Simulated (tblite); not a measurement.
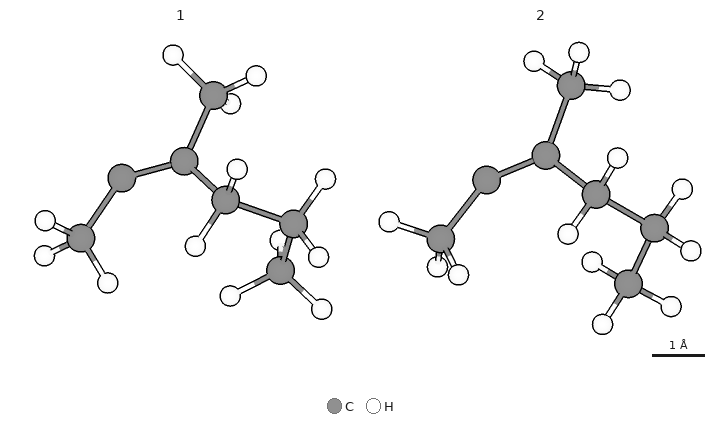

Two geometries of C7H13 (multiplicity 2), drawn at one scale. One is the start of a relaxation, the other its converged end. The picture is a ball-and-stick view, seen face on.

All numbers below come from GFN2-xTB geometry optimisation, gas phase (tblite 0.8.0). 

**Which geometry has the lower energy?**

Structure 2 is the relaxed one. The largest move after the best rigid fit is that of an H atom, 1.07 Å. Largest moves by element: H 1.07 Å, C 0.36 Å. Near-neighbour distances that change, for instance: C–H 1.143 → 1.091 Å, C–C 1.486 → 1.531 Å, C–H 1.124 → 1.094 Å, C–C 1.321 → 1.298 Å. Bond angles that change, for instance: C–C–C 127.5° → 143.8°, C–C–C 115.2° → 122.6°, C–C–H 118.4° → 111.8°. Groups turn about C–C by about 45°, C–C by about 35°, C–C by about 30°. Over 178 geometry steps the energy falls by 12.5 kcal/mol.

Cost: the GFN2-xTB geometry optimisation behind this (20 atoms in its input) took 1.1 s of wall time on one thread of Arm Neoverse V1, with a peak memory of 0.18 GiB. The host was shared with other jobs, which can slow a run.
